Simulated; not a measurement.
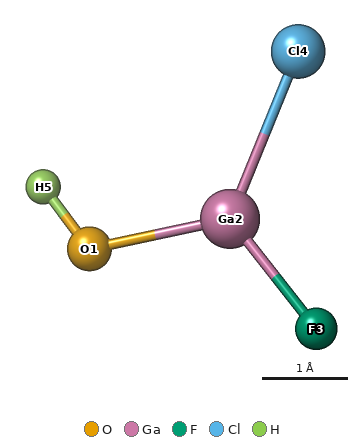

**Figure 1.** The structure as given in the input (ball-and-stick view, seen at a tilt; atoms are numbered from 1 in the order of the input). Sticks mark near contacts.

Geometry relaxation, with input and output: GaHClOF (charge +1)

GaHClOF, charge +1, multiplicity 2, computed with HF/6-31G*, UHF.

The geometry was optimised with HF/6-31G*. Figures and captions count atoms from 1; the log counts them from 0 in places.

The program's output
```
The last accepted step is kept in runs//last_step.txt (removed where the run ends without a failure and the disk answers)
Functional definition: HF
  name "HF"
  exchange = exact_x
  correlation = 0
840 factors; integrals over basis functions are off by at most 3.4e-4 eV
mean field evaluation 1: about -69571.8043 eV, gradient 4.8e1 eV
mean field evaluation 2: about -69571.8576 eV, gradient 4.9e1 eV
mean field evaluation 4: about -69580.4271 eV, gradient 3.6e0 eV
mean field evaluation 8: about -69580.5325 eV, gradient 4.4e-1 eV
mean field evaluation 16: about -69580.5391 eV, gradient 2.3e-5 eV
mean field evaluation 32: about -69580.4758 eV, gradient 1.8e-1 eV
mean field evaluation 64: about -69580.2138 eV, gradient 1.1e0 eV
mean field evaluation 96: about -69579.1333 eV, gradient 1.3e0 eV
mean field evaluation 128: about -69580.1821 eV, gradient 3.4e0 eV
mean field evaluation 160: about -69576.6512 eV, gradient 2.2e1 eV
mean field evaluation 192: about -69580.4081 eV, gradient 3.1e-2 eV
mean field evaluation 224: about -69580.7878 eV, gradient 5.5e-1 eV
mean field evaluation 256: about -69580.3561 eV, gradient 3.6e0 eV
mean field -69580.95124186 eV, -2557.0527944758 hartree, gradient 5.8e-6 eV, S^2 0.756173; 5 other end points of the search recorded, 0 dependent functions left out
the calculation of the forces begins
reference -69580.95124186 eV, -2557.0527944758 hartree; 33, 32 occupied and 53, 54 virtual orbitals, 840 factors
relax step   1: F+E_penalty+E_count = -69580.95124186 eV  Δ(F+E_penalty+E_count) = +0.000e0 eV  max|allowed force component| = 5.877e0 eV/Å  Δτ_max = 0.0000 Å  (411 SCF iters, accepted)
these checks for a lower state are left out or cut short: starts, cluster_reference, orbital_swaps, neighbouring_geometries, increment
840 factors; integrals over basis functions are off by at most 3.7e-4 eV
mean field evaluation 288: about -69581.5935 eV, gradient 2.5e-1 eV
mean field -69581.66169206 eV, -2557.0789030388 hartree, gradient 2.3e-5 eV, S^2 0.756587; 1 other end points of the search recorded, 0 dependent functions left out
[... from here on the field's lines of each further geometry are left out, up to the last ...]
relax step   2: F+E_penalty+E_count = -69581.66169206 eV  Δ(F+E_penalty+E_count) = -7.105e-1 eV  max|allowed force component| = 2.780e0 eV/Å  Δτ_max = 0.1420 Å  (120 SCF iters, accepted)
relax step   3: F+E_penalty+E_count = -69581.99857592 eV  Δ(F+E_penalty+E_count) = -3.369e-1 eV  max|allowed force component| = 1.162e0 eV/Å  Δτ_max = 0.1455 Å  (58 SCF iters, accepted)
relax step   4: F+E_penalty+E_count = -69582.05615259 eV  Δ(F+E_penalty+E_count) = -5.758e-2 eV  max|allowed force component| = 2.076e-1 eV/Å  Δτ_max = 0.0692 Å  (58 SCF iters, accepted)
relax step   5: F+E_penalty+E_count = -69582.05859070 eV  Δ(F+E_penalty+E_count) = -2.438e-3 eV  max|allowed force component| = 8.983e-2 eV/Å  Δτ_max = 0.0199 Å  (59 SCF iters, accepted)
relax step   6: F+E_penalty+E_count = -69582.05876473 eV  Δ(F+E_penalty+E_count) = -1.740e-4 eV  max|allowed force component| = 1.437e-2 eV/Å  Δτ_max = 0.0038 Å  (49 SCF iters, accepted)
relax step   7: F+E_penalty+E_count = -69582.05894220 eV  Δ(F+E_penalty+E_count) = -1.775e-4 eV  max|allowed force component| = 2.993e-2 eV/Å  Δτ_max = 0.0105 Å  (52 SCF iters, accepted)
relax step   8: F+E_penalty+E_count = -69582.05986285 eV  Δ(F+E_penalty+E_count) = -9.207e-4 eV  max|allowed force component| = 5.222e-2 eV/Å  Δτ_max = 0.0233 Å  (58 SCF iters, accepted)
relax step   9: F+E_penalty+E_count = -69582.06355529 eV  Δ(F+E_penalty+E_count) = -3.692e-3 eV  max|allowed force component| = 2.637e-1 eV/Å  Δτ_max = 0.0547 Å  (60 SCF iters, accepted)
relax step  10: F+E_penalty+E_count = -69582.09718411 eV  Δ(F+E_penalty+E_count) = -3.363e-2 eV  max|allowed force component| = 4.228e-1 eV/Å  Δτ_max = 0.1998 Å  (74 SCF iters, accepted)
relax step  11: F+E_penalty+E_count = -69582.10454142 eV  Δ(F+E_penalty+E_count) = -7.357e-3 eV  max|allowed force component| = 2.369e-1 eV/Å  Δτ_max = 0.0260 Å  (65 SCF iters, accepted)
relax step  12: F+E_penalty+E_count = -69582.12250810 eV  Δ(F+E_penalty+E_count) = -1.797e-2 eV  max|allowed force component| = 3.823e-1 eV/Å  Δτ_max = 0.1226 Å  (64 SCF iters, accepted)
relax step  13: F+E_penalty+E_count = -69582.12962841 eV  Δ(F+E_penalty+E_count) = -7.120e-3 eV  max|allowed force component| = 4.588e-1 eV/Å  Δτ_max = 0.0431 Å  (66 SCF iters, accepted)
relax step  14: F+E_penalty+E_count = -69582.13859057 eV  Δ(F+E_penalty+E_count) = -8.962e-3 eV  max|allowed force component| = 3.409e-1 eV/Å  Δτ_max = 0.0632 Å  (65 SCF iters, accepted)
relax step  15: F+E_penalty+E_count = -69582.05030555 eV  Δ(F+E_penalty+E_count) = +8.829e-2 eV  max|allowed force component| = 2.077e0 eV/Å  Δτ_max = 0.1952 Å  (75 SCF iters, rejected (line search))
relax step  16: F+E_penalty+E_count = -69582.14390780 eV  Δ(F+E_penalty+E_count) = -5.317e-3 eV  max|allowed force component| = 9.234e-2 eV/Å  Δτ_max = 0.0415 Å  (66 SCF iters, accepted)
relax step  17: F+E_penalty+E_count = -69582.14438868 eV  Δ(F+E_penalty+E_count) = -4.809e-4 eV  max|allowed force component| = 3.234e-1 eV/Å  Δτ_max = 0.0700 Å  (63 SCF iters, accepted)
relax step  18: F+E_penalty+E_count = -69582.14194245 eV  Δ(F+E_penalty+E_count) = +2.446e-3 eV  max|allowed force component| = 1.468e-1 eV/Å  Δτ_max = 0.0516 Å  (69 SCF iters, rejected (line search))
relax step  19: F+E_penalty+E_count = -69582.14712037 eV  Δ(F+E_penalty+E_count) = -2.732e-3 eV  max|allowed force component| = 3.336e-2 eV/Å  Δτ_max = 0.0147 Å  (59 SCF iters, accepted)
relax step  20: F+E_penalty+E_count = -69582.14731965 eV  Δ(F+E_penalty+E_count) = -1.993e-4 eV  max|allowed force component| = 1.462e-2 eV/Å  Δτ_max = 0.0172 Å  (60 SCF iters, accepted)
the calculation of the forces begins
reference -69582.14735265 eV, -2557.0967507365 hartree; 33, 32 occupied and 53, 54 virtual orbitals, 840 factors
relax step  21: F+E_penalty+E_count = -69582.14735265 eV  Δ(F+E_penalty+E_count) = -3.300e-5 eV  max|allowed force component| = 2.559e-3 eV/Å  Δτ_max = 0.0039 Å  (51 SCF iters, accepted)
840 factors; integrals over basis functions are off by at most 3.5e-4 eV
mean field evaluation 480: about -69582.1076 eV, gradient 1.1e0 eV
mean field evaluation 512: about -69581.8991 eV, gradient 6.0e-1 eV
mean field evaluation 544: about -69568.0587 eV, gradient 3.9e1 eV
mean field evaluation 576: about -69576.8704 eV, gradient 2.4e0 eV
mean field evaluation 608: about -69576.5763 eV, gradient 1.9e0 eV
mean field evaluation 640: about -69574.0923 eV, gradient 5.9e0 eV
mean field evaluation 672: about -69582.1474 eV, gradient 6.4e-4 eV
mean field evaluation 704: about -69574.7899 eV, gradient 1.3e1 eV
```

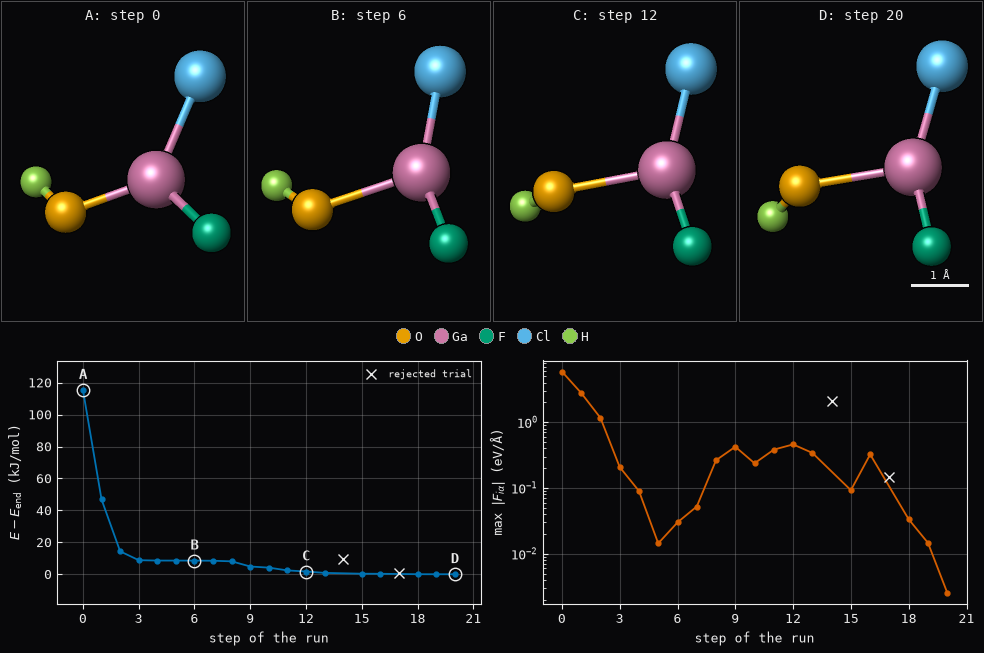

**Figure 2.** Frames of the relaxation (ball-and-stick view, seen at a tilt) above the curves, on which the letters mark them (the first geometry is step 0 here and step 1 in the log).

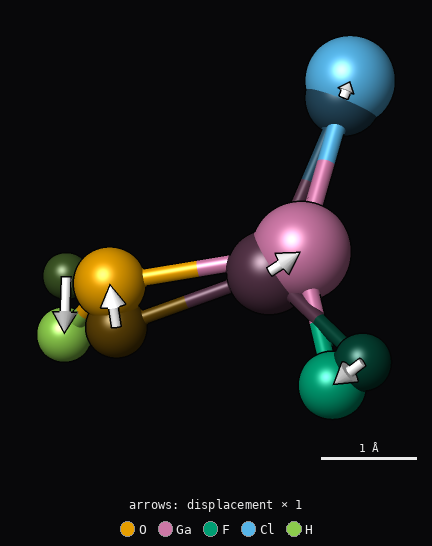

**Figure 3.** Start (faint) and end (solid) with the displacements as white arrows, at true length (ball-and-stick view, seen at a tilt). The two geometries are laid on each other by the best rigid fit. The energy falls by 115.4 kJ/mol in 20 geometry steps. Largest force component: 5.9 eV/Å at the start, 0.0026 eV/Å at the end. The line search rejected the trial steps at points 14, 17 (counted from 0) and went back. H5 moves most after the best rigid fit: 0.62 Å. Largest moves by element: H 0.62 Å, O 0.48 Å, F 0.42 Å, Ga 0.40 Å, Cl 0.20 Å. Distances before and after: O1–Ga2 1.752 → 2.072 Å, Ga2–Cl4 2.133 → 2.052 Å, Ga2–F3 1.712 → 1.672 Å, O1–H5 0.948 → 0.971 Å. Among the angles that change: F3–Ga2–Cl4 118.7° → 153.4°, O1–Ga2–F3 118.5° → 98.1°, Ga2–O1–H5 117.2° → 132.9°. (Atoms are counted from 1 in the order of the input.)

```
mean field -69582.14735265 eV, -2557.0967507365 hartree, gradient 1.1e-5 eV, S^2 0.757205; 3 other end points of the search recorded, 0 dependent functions left out
the calculation of the forces begins
reference -69582.14735265 eV, -2557.0967507365 hartree; 33, 32 occupied and 53, 54 virtual orbitals, 840 factors
Total energy: -69582.14735265 eV, -2557.0967507365 hartree
Atom 0 at     0.040803    -1.087004     0.719207 Å, force    -0.000410    -0.001595     0.000671 eV/Å
Atom 1 at     0.168978     0.533778    -0.565225 Å, force    -0.002559     0.000000    -0.001682 eV/Å
Atom 2 at    -0.592005    -0.152713    -1.886625 Å, force     0.001268    -0.000121     0.001626 eV/Å
Atom 3 at     1.108134     2.069937     0.418224 Å, force     0.001176     0.000962     0.000411 eV/Å
Atom 4 at    -0.676110    -1.437497     1.272918 Å, force     0.000524     0.000754    -0.001026 eV/Å
Dipole moment:    -0.311652    -0.561974     0.671003 e Å
```

Trajectory as extended XYZ (Å, eV, eV/Å), 19 of the 21 frames kept, from step=1 to step=21
```
5
Properties=species:S:1:pos:R:3:forces:R:3 step=1 energy=-69580.95124
O    -0.4009   -1.1934    0.5755   -1.3602  -3.6450   1.3619
Ga    0.0205    0.1912   -0.4119    1.7540   5.8768  -4.3640
F    -0.3414    0.1421   -2.0848   -0.0420  -0.5937   1.1071
Cl    0.9640    1.9324    0.3810   -0.5456  -1.2309   0.0371
H    -0.1924   -1.1459    1.4986    0.1938  -0.4072   1.8580
5
Properties=species:S:1:pos:R:3:forces:R:3 step=2 energy=-69581.66169
O    -0.3800   -1.1492    0.5800   -0.5786  -1.9004   1.3526
Ga    0.0448    0.2899   -0.5110    0.7008   2.7804  -2.6982
F    -0.3947    0.0500   -2.1430    0.1398  -0.1998   1.1300
Cl    0.9605    1.8706    0.5004   -0.2240  -0.4813  -0.0384
H    -0.1807   -1.1348    1.5322   -0.0380  -0.1989   0.2540
5
Properties=species:S:1:pos:R:3:forces:R:3 step=3 energy=-69581.99858
O    -0.3729   -1.1379    0.5873   -0.1372  -0.6203   0.6936
Ga    0.0827    0.4085   -0.5864    0.0336   0.6004  -1.1617
F    -0.4312   -0.0335   -2.1373    0.1859   0.0704   0.7604
Cl    0.9751    1.8831    0.5441   -0.0174  -0.0447   0.0131
H    -0.2038   -1.1936    1.5508   -0.0648  -0.0058  -0.3054
5
Properties=species:S:1:pos:R:3:forces:R:3 step=4 energy=-69582.05615
O    -0.3805   -1.1566    0.5844    0.0015  -0.0945   0.2076
Ga    0.1053    0.4688   -0.6117    0.0751   0.1989  -0.0595
F    -0.4411   -0.0735   -2.0939   -0.0051  -0.0234   0.0249
Cl    0.9945    1.9298    0.5365   -0.0453  -0.0873  -0.0347
H    -0.2284   -1.2420    1.5432   -0.0262   0.0063  -0.1383
5
Properties=species:S:1:pos:R:3:forces:R:3 step=5 energy=-69582.05859
O    -0.3778   -1.1561    0.5863    0.0012  -0.0124   0.0143
Ga    0.1104    0.4856   -0.6211   -0.0433  -0.0551  -0.0898
F    -0.4452   -0.0838   -2.0899    0.0156   0.0173   0.0433
Cl    0.9947    1.9276    0.5406    0.0291   0.0460   0.0398
H    -0.2323   -1.2468    1.5425   -0.0026   0.0043  -0.0076
5
Properties=species:S:1:pos:R:3:forces:R:3 step=7 energy=-69582.05894
O    -0.3654   -1.1628    0.5846    0.0151  -0.0008  -0.0016
Ga    0.1081    0.4857   -0.6239    0.0200   0.0139   0.0299
F    -0.4484   -0.0827   -2.0906   -0.0123  -0.0026  -0.0142
Cl    0.9964    1.9260    0.5436   -0.0109  -0.0151  -0.0126
H    -0.2409   -1.2398    1.5448   -0.0118   0.0047  -0.0016
5
Properties=species:S:1:pos:R:3:forces:R:3 step=8 energy=-69582.05986
O    -0.3442   -1.1717    0.5811    0.0449  -0.0006   0.0346
Ga    0.1155    0.4827   -0.6263   -0.0014   0.0290   0.0522
F    -0.4583   -0.0790   -2.0887   -0.0067  -0.0066  -0.0197
Cl    0.9954    1.9262    0.5447   -0.0058  -0.0304  -0.0243
H    -0.2586   -1.2318    1.5476   -0.0309   0.0086  -0.0428
5
Properties=species:S:1:pos:R:3:forces:R:3 step=9 energy=-69582.06356
O    -0.2932   -1.1905    0.5752    0.0809   0.0492   0.2466
Ga    0.1047    0.4882   -0.6265    0.0841   0.0384   0.1321
F    -0.4678   -0.0775   -2.0867   -0.0514  -0.0073  -0.0511
Cl    1.0039    1.9239    0.5452   -0.0545  -0.0778  -0.0639
H    -0.2978   -1.2176    1.5513   -0.0590  -0.0026  -0.2637
5
Properties=species:S:1:pos:R:3:forces:R:3 step=10 energy=-69582.09718
O    -0.0994   -1.1744    0.6211   -0.0739   0.0393   0.3222
Ga    0.1017    0.4842   -0.6314    0.0213  -0.0964  -0.0554
F    -0.5129   -0.0557   -2.0877   -0.0528  -0.0442   0.0961
Cl    1.0138    1.9113    0.5245    0.0464   0.1040   0.0599
H    -0.4534   -1.2388    1.5320    0.0590  -0.0028  -0.4228
5
Properties=species:S:1:pos:R:3:forces:R:3 step=11 energy=-69582.10454
O    -0.0886   -1.1729    0.6227   -0.0094   0.0567   0.1539
Ga    0.1090    0.4868   -0.6258    0.0252  -0.0773  -0.0327
F    -0.5194   -0.0622   -2.0720   -0.0604  -0.0521   0.0562
Cl    1.0198    1.9250    0.5170    0.0453   0.0910   0.0596
H    -0.4710   -1.2502    1.5167   -0.0006  -0.0182  -0.2369
5
Properties=species:S:1:pos:R:3:forces:R:3 step=12 energy=-69582.12251
O    -0.0367   -1.1481    0.6601    0.3014   0.1056  -0.3823
Ga    0.1547    0.4823   -0.6141   -0.0495   0.1022   0.0522
F    -0.5539   -0.0688   -2.0224   -0.0098  -0.1074   0.0324
Cl    1.0373    1.9811    0.4786    0.0417  -0.0244   0.0099
H    -0.5516   -1.3200    1.4563   -0.2838  -0.0760   0.2877
5
Properties=species:S:1:pos:R:3:forces:R:3 step=13 energy=-69582.12963
O    -0.0212   -1.1346    0.6679    0.3750   0.1482  -0.4588
Ga    0.1504    0.4966   -0.6065    0.0027   0.0747   0.0767
F    -0.5584   -0.0872   -2.0000   -0.0407  -0.0954  -0.0164
Cl    1.0527    1.9936    0.4707    0.0287  -0.0045   0.0124
H    -0.5737   -1.3419    1.4264   -0.3657  -0.1231   0.3860
5
Properties=species:S:1:pos:R:3:forces:R:3 step=14 energy=-69582.13859
O    -0.0014   -1.1168    0.6795    0.3266   0.1396  -0.3409
Ga    0.1523    0.5130   -0.5950    0.0177   0.0340   0.0528
F    -0.5674   -0.1118   -1.9657   -0.0380  -0.0571  -0.0200
Cl    1.0730    2.0154    0.4571    0.0159   0.0089   0.0090
H    -0.6067   -1.3732    1.3826   -0.3221  -0.1255   0.2991
5
Properties=species:S:1:pos:R:3:forces:R:3 step=15 energy=-69582.05031 accepted=F
O     0.0799   -1.0472    0.7441   -2.0766  -1.1331   1.2655
Ga    0.1648    0.5486   -0.5772   -0.0115  -0.1021   0.0046
F    -0.6037   -0.1647   -1.8837    0.0530   0.0759   0.0826
Cl    1.1216    2.0659    0.4203   -0.0176   0.0396  -0.0467
H    -0.7128   -1.4760    1.2550    2.0527   1.1198  -1.3060
5
Properties=species:S:1:pos:R:3:forces:R:3 step=17 energy=-69582.14439
O     0.0330   -1.0949    0.6952   -0.3162  -0.1514   0.3164
Ga    0.1669    0.5360   -0.5733   -0.0094  -0.0225  -0.0080
F    -0.5885   -0.1538   -1.8970    0.0143   0.0381   0.0140
Cl    1.1035    2.0610    0.4326   -0.0121  -0.0138  -0.0234
H    -0.6651   -1.4218    1.3011    0.3234   0.1495  -0.2990
5
Properties=species:S:1:pos:R:3:forces:R:3 step=18 energy=-69582.14194 accepted=F
O     0.0450   -1.0991    0.7431   -0.0659   0.1468  -0.1057
Ga    0.1695    0.5458   -0.5736    0.0231  -0.0957   0.1414
F    -0.5929   -0.1463   -1.8926    0.0300   0.0135   0.0726
Cl    1.1158    2.0846    0.4089   -0.0641  -0.1063  -0.0543
H    -0.6876   -1.4586    1.2726    0.0768   0.0418  -0.0539
5
Properties=species:S:1:pos:R:3:forces:R:3 step=19 energy=-69582.14712
O     0.0360   -1.0936    0.7095    0.0025   0.0185  -0.0005
Ga    0.1686    0.5340   -0.5719   -0.0013  -0.0168   0.0334
F    -0.5901   -0.1504   -1.8947   -0.0053  -0.0013  -0.0159
Cl    1.1035    2.0635    0.4263    0.0020  -0.0002  -0.0057
H    -0.6683   -1.4269    1.2893    0.0021  -0.0001  -0.0113
5
Properties=species:S:1:pos:R:3:forces:R:3 step=20 energy=-69582.14732
O     0.0400   -1.0877    0.7182   -0.0034  -0.0033   0.0034
Ga    0.1662    0.5332   -0.5647    0.0146   0.0142  -0.0025
F    -0.5902   -0.1512   -1.8898   -0.0044  -0.0026   0.0037
Cl    1.1082    2.0686    0.4185   -0.0076  -0.0080  -0.0029
H    -0.6744   -1.4364    1.2763    0.0008  -0.0004  -0.0017
5
Properties=species:S:1:pos:R:3:forces:R:3 step=21 energy=-69582.14735
O     0.0408   -1.0870    0.7192   -0.0004  -0.0016   0.0007
Ga    0.1690    0.5338   -0.5652   -0.0026   0.0000  -0.0017
F    -0.5920   -0.1527   -1.8866    0.0013  -0.0001   0.0016
Cl    1.1081    2.0699    0.4182    0.0012   0.0010   0.0004
H    -0.6761   -1.4375    1.2729    0.0005   0.0008  -0.0010
```

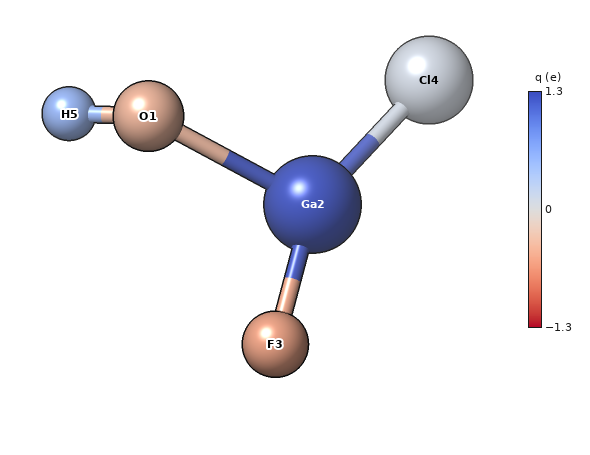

**Figure 4.** Mulliken charges, as the colour of each atom (ball-and-stick view, seen at a tilt; atoms are numbered from 1 in the order of the input; Mulliken charges depend strongly on the basis). By element: O −0.39, Ga +1.24, F −0.52, Cl +0.11 and H +0.56 e.

The run was set up as follows.

Input
```yaml
crystal:
  periodic: [false, false, false]
  atoms:
    - {symbol: O, position_ang: [-0.400914, -1.193386, 0.575528]}
    - {symbol: Ga, position_ang: [0.020492, 0.191206, -0.411870]}
    - {symbol: F, position_ang: [-0.341424, 0.142109, -2.084849]}
    - {symbol: Cl, position_ang: [0.964045, 1.932434, 0.381045]}
    - {symbol: H, position_ang: [-0.192399, -1.145862, 1.498646]}
basis:
  gaussian: {orbitals: "6-31G*"}
hamiltonian: {xc: hf}
total_charge: 1
magnetization: {spin_polarized: true, initial_magnetization: 1}
relax: {}
```

Launch command:
```bash
dft run job.yaml --threads 1 --pin off --max-ram 3480MiB --events-out events.jsonl --progress --plain --runs-dir runs
```

Key numbers

| quantity | value |
| --- | --- |
| outcome | converged |
| total energy | −2557.096751 hartree |
| basis functions | 86 |
| largest force | 0.003 eV/Å |
| ⟨S²⟩ | 0.757 |
| SCF solution under orbital rotations | stable |
| hardware | 1 thread of Intel Xeon (Granite Rapids), 16 GiB of memory available, shared host |
| wall time | 61 s |
| peak memory | 0.29 GiB |
